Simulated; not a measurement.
# What other settings do to the phonons of LaP (model cell, started as CsCl type)

Aim: a phonon run on LaP (model cell, started as CsCl type) at the usual settings, then tests of other inputs against it.

Main program and level: unnamed code; DFT PBE, scalar-relativistic, plane waves, PAW.

The structure was built from a prototype and need not be the compound's stable phase.

## Step 1: Starting point

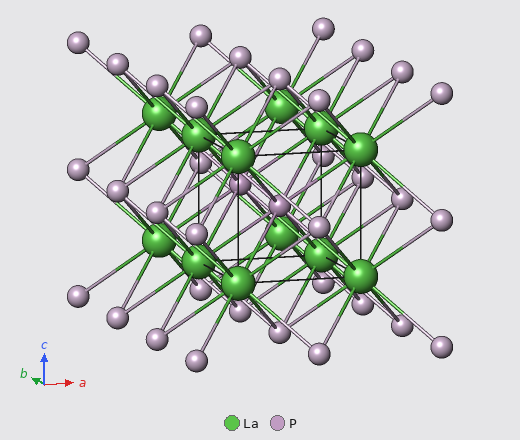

Start, viewed slightly off an axis; lanthanum green, phosphorus pink. 1×2×1 cells are drawn. Some periodic images of atoms are drawn too.

## Step 2: Modes at Γ

The cell comes from relaxations at this level that are not shown. The zone centre comes first: it holds the modes that light can see, as far as symmetry allows. No field response is asked, since the mesh shows no gap.

input.yaml reads:

```yaml
crystal:
  lattice:
    - [3.6414751386, 0.0, 0.0]
    - [0.0, 3.6414751386, 0.0]
    - [0.0, 0.0, 3.6414751386]
  atoms:
    - { symbol: La, position: [0.0, 0.0, 0.0] }
    - { symbol: P, position: [0.5, 0.5, 0.5] }
kpoints:
  mp_grid: { grid: [12, 12, 12] }
hamiltonian:
  xc: pbe
scf:
  occupations: { method: methfessel_paxton, width: 0.15 }
output:
  eigenvalues: true
phonons:
  method: dfpt
```

Command:

```bash
> dft run input.yaml --threads 4 --pin off --max-ram 7168MiB --backend cpu --events-out ev --progress --plain --runs-dir out
```

Numbers of over 12 decimals in the logs are rounded to 6 here.

The log of the run:

```text
Engine: dft, aarch64-unknown-linux-gnu
Pseudopotentials: kind: paw
Pseudopotential: La, paw, valence charge 11, recommended cutoff 420 eV (normal), La.paw
Pseudopotential: P, paw, valence charge 5, recommended cutoff 420 eV (normal), P.paw
Functional definition: PBE
  parameter kappa = 0.804
  parameter beta = 0.066725
  exchange = pbe_x(kappa = kappa, mu = beta*pi^2/3)
  correlation = pbe_c(beta = beta)
Crystal: 2 atoms, lattice volume = 48.287 Å³
Basis set: ecut = 420 eV, 949 PW (Γ), exchange–correlation on 50×50×50 points (8 copies of the dense FFT grid, shifted against one another)
Bands: 12, of which v1, the nominal top of the filled ones, is band 8 counted from 1 (7 counted from 0)
Symmetry: 48 space group operations
k-points: 196 of 1728 (irreducible under 8 space group operations, time reversal used)
Non-local potential: La, projectors of the file, l = 0: 3, l = 1: 2, l = 2: 2, l = 3: 3
Non-local potential: P, projectors of the file, l = 0: 2, l = 1: 2, l = 2: 2
PAW form: soft (Blöchl's): semilocal exchange-correlation on the pseudo side does not see the compensation charge
PAW one-centre angular grid: La, 590 points (default); XC on 64 Gauss nodes
PAW one-centre angular grid: P, 110 points (default); XC on 64 Gauss nodes
Initial density: superposition of atomic densities (neutral atoms: chi_scale 0, normalization atom), corrected by the library's trained network
Initial wavefunctions: pseudopotential atomic-orbital guess
Functional: x = pbe(κ = 0.804, μ = 0.219515), c = pbe(β = 0.066725)
SCF iter   1: F=—  HF=-7008.211275 eV  |F-HF|=—  |Δ(HF+E_count)|=         —  Δρ=6.07e-3  dr2=3.32e-2  ethr=1.77e-3  ⟨swp⟩=4.3  Hψ=11883  notcnv=0
preconditioner: auto → none  [metal: Δε(μ)=0.074 eV  Ē_g=10.875 eV  σ=0.150 eV  W_gap=0.37  n_scr=6 (ndim 8)  ℏωp=20.0 eV  f_vac=0.000  D(μ)=0.54/eV (n_scr^D=0)  sad-step TF]
SCF iter   2: F=—  HF=-7008.205957 eV  |F-HF|=—  |Δ(HF+E_count)|=   5.32e-3  S|Δr|=    0.00e0  Δρ=3.37e-3  dr2=7.66e-3  ethr=2.08e-4  ⟨swp⟩=1.7  Hψ=4218  notcnv=0
SCF iter   3: F=—  HF=-7008.205884 eV  |F-HF|=—  |Δ(HF+E_count)|=   7.31e-5  S|Δr|=    0.00e0  Δρ=1.15e-3  dr2=1.63e-3  ethr=4.79e-5  ⟨swp⟩=2.8  Hψ=3842  notcnv=0
SCF iter   4: F=—  HF=-7008.205575 eV  |F-HF|=—  |Δ(HF+E_count)|=   3.09e-4  S|Δr|=    0.00e0  Δρ=2.66e-4  dr2=3.98e-5  ethr=1.02e-5  ⟨swp⟩=2.2  Hψ=3300  notcnv=0
SCF iter   5: F=—  HF=-7008.205574 eV  |F-HF|=—  |Δ(HF+E_count)|=   1.78e-6  S|Δr|=    0.00e0  Δρ=4.98e-5  dr2=5.27e-7  ethr=2.49e-7  ⟨swp⟩=2.8  Hψ=3964  notcnv=0
SCF iter   6: F=—  HF=-7008.205574 eV  |F-HF|=—  |Δ(HF+E_count)|=   6.47e-7  S|Δr|=    0.00e0  Δρ=4.58e-6  dr2=7.92e-9  ethr=3.29e-9  ⟨swp⟩=2.8  Hψ=4019  notcnv=0
SCF iter   7: F=—  HF=-7008.205574 eV  |F-HF|=—  |Δ(HF+E_count)|=   2.09e-9  S|Δr|=    0.00e0  Δρ=7.28e-7  dr2=1.20e-10  ethr=4.95e-11  ⟨swp⟩=2.1  Hψ=3340  notcnv=0
SCF iter   8: F=-7008.205574 eV  HF=-7008.205574 eV  |F-HF|=9.09e-13  |Δ(HF+E_count)|=  1.28e-10  S|Δr|=    0.00e0  Δρ=8.52e-8  dr2=1.71e-12  ethr=1.00e-12  ⟨swp⟩=8.5  Hψ=15005  notcnv=0
SCF 1 converged in 8 iterations: F = -7008.205574 eV  dr2 = 1.71e-12
  greatest PAW one-centre occupation: 0.971 electrons in one spin orbital (limit 2), on the La atom at site 0 (counted from 0), in its partial waves of l = 0
DFPT response loops at Γ: preconditioner auto → Kerker (q_TF=auto, 2.270 Å⁻¹) (partly filled bands, converged f_vac=0.000); β = 1.00, the filter's whole step (`scf.mixing.beta` (0.50) is not read by the response loops under this deck's `scf.mixing.preconditioner`; to damp them name `kerker` or `kerker_dos`, under which they read `scf.mixing.beta`, and type it under 1.00, their step now; both keys bind the ground state too); Broyden in place of MSR1
SCF converged after 8 iterations
Stability not checked: this state was not tested for a lower state beside it, because cold or Methfessel-Paxton smearing, or corrected tetrahedra, fill the levels in a way that the test cannot read (fill_not_monotonic; see scf.lower_state_search)
Free energy (F): -7008.205574 eV
Harris-Foulkes:  -7008.205574 eV  (|F-HF|=9.09e-13)
Internal energy: -7008.206865 eV  (E = F + TS)
E sigma→0 (E₀):  -7008.205897 eV
Entropy (-TS):   0.001291 eV (0.645 meV/atom)
Fermi energy:    11.297767 eV
Step filling:    the computed levels leave a gap of 0.0000 eV = 0.0 smearing widths at the electron count; against every level under it full and every level over it empty, smearing changes F+E_penalty+E_count by +0.456 meV and its σ→0 estimate by +0.133 meV
--- Per-component energies (eV) ---
  E_band       = -9.901157
  E_kinetic    = 262.136307
  E_local      = -317.673900  (includes V_loc(G=0)·N_el)
  E_nonlocal   = 130.936197
  E_hartree    = 98.064058
  E_xc         = -201.286010
  E_vxc        = -208.983768  (∫ρ·V_xc dr)
  E_paw        = -5986.936854  (= ΣΔE_a)
  E_vpaw       = -72.444124  (= ΣTr[D̂ρ^β])
  E_aug_tail   = 0.000002  (compensation charges beyond the density's cutoff)
  E_ewald      = -993.446665
  E_smearing   = 0.001291  (= −TS)
  E_closure    = -0.000000  (closes the sum)
  Σ components = -7008.205574   (vs F -7008.205574, Δ=0.00e0)
--- Band table (eV; the first three rows and the last of 196) ---
  k-point 0: bands = [... 4 lower, 1.2355, 10.5483, 10.5483, 11.4984, 11.4984, 11.4984, 13.5787, 13.5787]
  k-point 1: bands = [... 4 lower, 1.3373, 10.3602, 10.5980, 11.4271, 11.4271, 11.5614, 13.5573, 13.5769]
  k-point 2: bands = [... 4 lower, 1.6129, 9.7189, 10.7430, 11.2296, 11.2296, 11.9783, 13.4908, 13.5725]
  k-point 195: bands = [... 4 lower, 3.2617, 7.4031, 7.4031, 7.4031, 13.6042, 13.6042, 13.6042, 13.9171]
--- Phonons (Γ-DFPT): 2 representative perturbations + reference, on 196 of 1728 k-points (Σ response iterations 6) ---
  k mesh reduced under 8 symmetry operations, with k and −k counted as one. Each operation leaves every solved perturbation unchanged. A smaller set is not used because it would not reduce the number of displacements times k-points to solve
  ASR residual: 1.242e-4 → 0.000e0 eV/Å²; symmetrization residual: 2.887e-6 eV/Å²
  ASR residual per site (eV/Å²): 1.24e-4 2.32e-5
  Γ frequencies (cm⁻¹): 0.00 0.00 0.00 88.77 88.77 88.77
  non-analytic LO–TO correction: not included (Born effective charges unavailable; polar crystals: no LO–TO splitting at Γ)
```

The job ended after 8.6 s (4 threads of Arm Neoverse V2, shared host; peak memory 0.71 GiB).

Numbers from this step:

* volume per atom: 24.14 Å³
* gap on the k-mesh: 0 eV
* sum-rule residual before enforcement: 1.24e-4 eV/Å²
* point group: m-3m
* highest optical mode at the zone centre (no LO-TO term): 88.77 cm⁻¹
* lowest optical zone-centre mode: 88.77 cm⁻¹

Patterns of degenerate modes are one choice out of their space. The modes at Γ (shares of kinetic energy by element, %):

| mode | frequency (cm⁻¹) | symmetry | La % | P % |
| --- | --- | --- | --- | --- |
| 1 | 0.0 | acoustic | 82 | 18 |
| 2 | 0.0 | acoustic | 82 | 18 |
| 3 | 0.0 | acoustic | 82 | 18 |
| 4 | 88.8 | T1u | 18 | 82 |
| 5 | 88.8 | T1u | 18 | 82 |
| 6 | 88.8 | T1u | 18 | 82 |

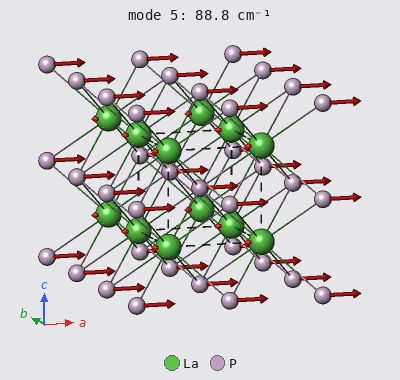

Displacement patterns of mode 5 at Γ; arrows are exaggerated. 1×2×1 cells are drawn. Some periodic images of atoms are drawn too.

Before it was imposed, the acoustic sum rule was missed by 1.2e-4 eV/Å². Small misses are needed for a sound result but don't prove that mesh and cutoff are converged. The lowest optical mode is real, 88.8 cm⁻¹.

## Step 3: Response at finite wavevector

Stability and thermal properties need the whole zone. Linear response on a 4×4×4 q mesh gives force constants as far as a supercell of that size would.

Edit input.yaml of step 2 so:

```diff
@@ -18 +18,8 @@
   method: dfpt
+  qmesh: [4, 4, 4]
+  temperatures: { t_max: 1000, t_step: 50 }
+  qpath:
+    path:
+      - [[0.0, 0.0, 0.0], [0.0, 0.5, 0.0], [0.5, 0.5, 0.0], [0.0, 0.0, 0.0], [0.5, 0.5, 0.5], [0.0, 0.5, 0.0]]
+      - [[0.5, 0.5, 0.5], [0.5, 0.5, 0.0]]
+    npoints: 10
```

The log of the run:

```text
[...]
Crystal: 2 atoms, lattice volume = 48.287 Å³
Basis set: ecut = 420 eV, 949 PW (Γ), exchange–correlation on 50×50×50 points (8 copies of the dense FFT grid, shifted against one another)
Bands: 12, of which v1, the nominal top of the filled ones, is band 8 counted from 1 (7 counted from 0)
Symmetry: 48 space group operations
k-points: 84 of 1728
[...]
SCF iter   1: F=—  HF=-7008.211372 eV  |F-HF|=—  |Δ(HF+E_count)|=         —  Δρ=6.06e-3  dr2=3.32e-2  ethr=1.77e-3  ⟨swp⟩=4.3  Hψ=5097  notcnv=0
[...]
SCF iter   8: F=-7008.205574 eV  HF=-7008.205574 eV  |F-HF|=9.09e-13  |Δ(HF+E_count)|=  1.40e-10  S|Δr|=    0.00e0  Δρ=9.42e-8  dr2=2.51e-12  ethr=1.00e-12  ⟨swp⟩=8.5  Hψ=6464  notcnv=0
SCF 1 converged in 8 iterations: F = -7008.205574 eV  dr2 = 2.51e-12
[...]
iter 1 solved again at ethr=3.48e-8 eV; its pass at ethr=3.10e-3 eV (dr2=5.56e-6 eV) is discarded
SCF iter   1: F=—  HF=-7008.205574 eV  |F-HF|=—  |Δ(HF+E_count)|=         —  Δρ=1.42e-7  dr2=1.22e-11  ethr=3.48e-8  ⟨swp⟩=4.7  Hψ=9083  notcnv=0
eigensolver tolerance schedule: the retry pair's looser diagonalisation over-reported the residual by 456839.55 of it (diagonalisation noise at an unbounded share of the residual, at the tolerance the schedule requests for it); recorded, not acted on — ethr = c·dr2/N_el stays at c = 1.0e-1
[...]
SCF iter   2: F=—  HF=-7008.205574 eV  |F-HF|=—  |Δ(HF+E_count)|=   9.41e-8  S|Δr|=    0.00e0  Δρ=1.27e-7  dr2=1.61e-11  ethr=1.00e-12  ⟨swp⟩=3.5  Hψ=2473  notcnv=0
SCF iter   3: F=-7008.205574 eV  HF=-7008.205574 eV  |F-HF|=9.09e-13  |Δ(HF+E_count)|=    0.00e0  S|Δr|=    0.00e0  Δρ=5.63e-8  dr2=1.24e-12  ethr=1.00e-12  ⟨swp⟩=2.8  Hψ=3172  notcnv=0
SCF 2 converged in 3 iterations: F = -7008.205574 eV  dr2 = 1.24e-12
phonons: the bands overlap, so this run is a metal and interpolates without the dipole-dipole term. If the crystal is really an insulator or semiconductor, its LO-TO splitting is missing
NSCF: frozen V_eff on 84 k-points
WARN: eigensolver did not converge in 2 slots of this pass, the one above among them; of largest residual over every band (k=61): 1 band(s) unlocked (lowest unlocked band 11, counted from 0; max residual 4.35e-5 eV among the unlocked bands, 4.35e-5 eV over every band); of lowest unlocked band (k=43): band 11
[...]
DFPT response loops at q = (0, 0, 0) (fractional): preconditioner auto → Kerker (q_TF=auto, 2.270 Å⁻¹) (partly filled bands, converged f_vac=0.000); β = 1.00, the filter's whole step (`scf.mixing.beta` (0.50) is not read by the response loops under this deck's `scf.mixing.preconditioner`; to damp them name `kerker` or `kerker_dos`, under which they read `scf.mixing.beta`, and type it under 1.00, their step now; both keys bind the ground state too); Broyden in place of MSR1
[...]
SCF converged after 8 iterations
[...]
Free energy (F): -7008.205574 eV
[...]
Internal energy: -7008.206865 eV  (E = F + TS)
E sigma→0 (E₀):  -7008.205897 eV
Entropy (-TS):   0.001291 eV (0.645 meV/atom)
Fermi energy:    11.297767 eV
[...]
--- Band table (eV; the first three rows and the last of 84) ---
  k-point 0: bands = [... 4 lower, 1.2355, 10.5483, 10.5483, 11.4984, 11.4984, 11.4984, 13.5787, 13.5787]
  k-point 1: bands = [... 4 lower, 1.3373, 10.3602, 10.5980, 11.4271, 11.4271, 11.5614, 13.5573, 13.5769]
  k-point 2: bands = [... 4 lower, 1.6129, 9.7189, 10.7430, 11.2296, 11.2296, 11.9783, 13.4908, 13.5725]
  k-point 83: bands = [... 4 lower, 3.2617, 7.4031, 7.4031, 7.4031, 13.6042, 13.6042, 13.6042, 13.9171]
--- Phonons (Γ-DFPT): 2 representative perturbations + reference (Σ response iterations 6) ---
  ASR residual: 1.174e-4 → 0.000e0 eV/Å²; symmetrization residual: 3.999e-7 eV/Å²
  ASR residual per site (eV/Å²): 1.17e-4 3.37e-5
  Γ frequencies (cm⁻¹): 0.00 0.00 0.00 88.77 88.77 88.77
--- Phonons (arbitrary-q DFPT): 10 irreducible q on the 4×4×4 mesh ---
  q = [0.0000, 0.0000, 0.0000] (star 1, of the zone-centre solve; hermiticity 1.09e-6, symmetrization 1.26e-11): -0.00 0.00 0.00 88.77 88.77 88.77
  q = [0.0000, 0.0000, 0.2500] (star 6, 4 solved perturbations in 1848 linear systems a pass and spin channel, the states on 588 of 1728 k-point pairs; hermiticity 1.61e-7, symmetrization 1.31e-13): -47.47 -47.47 95.36 127.55 127.55 228.60
[...]
q = [0.0000, 0.2500, -0.5000] (star 12, 6 solved perturbations on 588 of 1728 k-point pairs; hermiticity 1.34e-7, symmetrization 1.21e-14): -69.87 71.61 118.32 118.48 194.30 246.49
[...]
sum rule: each row above includes the acoustic sum rule's correction from the zone centre's row sums; it moved no ω² by more than (0.54 cm⁻¹)²
  mesh force constants: q→R imaginary residual 1.64e-18; ASR residual 1.174e-4 → 0.000e0 eV/Å²; symmetrization residual 4.441e-15 eV/Å²
  interpolated dispersion: 62 rows × 6 modes
  density of states and harmonic sums: on the 20×20×20 q-mesh, interpolated from the force constants of a 4×4×4 supercell (no non-analytic term)
  largest difference from the sums on the solved wave vectors: F 4.72e-3 eV, S 1.49e-5 and C_V 5.87e-6 eV/K
  zero-point energy: 0.046519 eV/cell   skipped modes (ω ≤ 0): 239, of them read as no rigid motion or as one in doubt: 236 (8.179e-1 modes/cell left out, lowest -73.39 cm⁻¹)   left out of the sums: 1.36e-1 of the cell's modes: C_V's classical limit lies that fraction below 3 k_B per atom; for a crystal, a wire or a layer, F and S can be off by more, and a phonons.interpolated_qmesh denser along its periods is the remedy for the sampling
```

It took 4.2 min on 4 threads; peak memory 1.8 GiB; 16 min of CPU time.

Numbers from this step:

- sum-rule residual before enforcement: 1.17e-4 eV/Å²
- lowest frequency on the path: -73.39 cm⁻¹
- highest frequency on the path or at a solved wavevector: 269.3 cm⁻¹
- lowest mode on the q mesh (acoustic modes at Γ apart): -73.25 cm⁻¹

Frequencies (cm⁻¹) solved at each irreducible wavevector; negative means imaginary. Frequencies by wavevector, by row:

| q in reciprocal lattice units | star | mode 1 | mode 2 | mode 3 | mode 4 | mode 5 | mode 6 |
| --- | --- | --- | --- | --- | --- | --- | --- |
| 0 0 0 | 1 | 0 | 0 | 0 | 88.8 | 88.8 | 88.8 |
| 0 0 0.25 | 6 | -47.5 | -47.5 | 95.4 | 127.5 | 127.5 | 228.6 |
| 0 0 -0.5 | 3 | -63.1 | -63.1 | 133.4 | 149.4 | 149.4 | 269.3 |
| 0 0.25 0.25 | 12 | -65 | 79.6 | 85 | 124.6 | 186.7 | 233.8 |
| 0 0.25 -0.5 | 12 | -69.9 | 71.6 | 118.3 | 118.5 | 194.3 | 246.5 |
| 0 -0.5 -0.5 | 3 | -73.2 | 73 | 107.9 | 107.9 | 218.9 | 218.9 |
| 0.25 0.25 0.25 | 8 | 75.2 | 75.5 | 75.5 | 194.3 | 194.3 | 217.9 |
| 0.25 0.25 -0.5 | 12 | 64.4 | 71 | 113.1 | 173.2 | 199.2 | 233.6 |
| 0.25 -0.5 -0.5 | 6 | 64.8 | 105 | 105 | 173 | 215.1 | 215.1 |
| -0.5 -0.5 -0.5 | 1 | 106 | 106 | 106 | 218.1 | 218.1 | 218.1 |

Symmetry leaves 10 wavevectors to solve. The lowest mode among them, the acoustic zeros apart, lies at q = (0, -0.5, -0.5) and is imaginary, 73.2i cm⁻¹, so the energy falls along it.

## Step 4: Test: Anderson mixing at beta 1.5

The change under test: Anderson mixing at beta 1.5. Strong mixing can keep the SCF from settling. Against the base run the input also has no q mesh and a cap on SCF iterations.

input.yaml, the sections that differ from step 3:

```yaml
scf:
  occupations: { method: methfessel_paxton, width: 0.15 }
  max_iter: 80
  mixing: { algorithm: anderson, beta: 1.5, ndim: 1, preconditioner: none }
phonons:
  method: dfpt
# crystal, kpoints, hamiltonian, output: as in step 3
```

The log of the run:

```text
Error: invalid value for `scf.mixing.beta`: must be finite and in (0, 1]; got 1.5
```

The job ended after 0.01 s (4 threads; peak memory 0.13 GiB).

The program refused the input before any cycle.

The program's message: “Error: invalid value for `scf.mixing.beta`: must be finite and in (0, 1]; got 1.5”

The fault put into the input: mixing far too strong.

[end of part 1 of 2]

[Logs are printed without paths, hosts, clocks, repeated set-up lines and the standing remarks that a program may print on its own settings, such as how far it seeks lower states.]

[Hosts, paths, dates, database ids (printed as entryN), source tags and the programs' standing remarks are cut or masked in the printed files.]
